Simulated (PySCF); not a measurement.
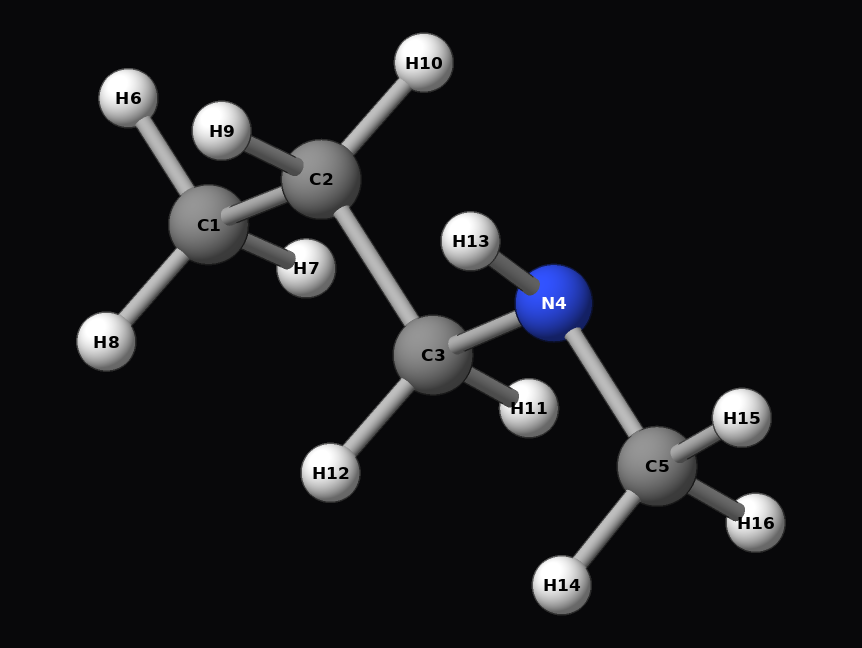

The questions are on Hirshfeld charges. The computed structure is the end point of a GFN2-xTB optimisation. No frequency run is at hand to confirm it as a minimum. Level of theory: PBE0/pcSseg-1, gas phase (PySCF 2.14.0).

**Which atom carries the highest charge (most positive or least negative)?**

H13 (0.10 e).

**And the lowest?**

N4 (−0.17 e).

Give the Hirshfeld charges atom by atom.

```
atom  value (e)
  C1      −0.12
  C2      −0.07
  C3      −0.03
  N4      −0.17
  C5      −0.08
  H6       0.04
  H7       0.04
  H8       0.04
  H9       0.03
 H10       0.04
 H11       0.04
 H12       0.02
 H13       0.10
 H14       0.02
 H15       0.04
 H16       0.04
```

Run time: the PBE0/pcSseg-1 NMR shielding run behind this (16 atoms in its input) took 14 s on one thread of Intel Xeon at 2.3 GHz, with a peak memory of 0.76 GiB. The host was shared with other jobs.
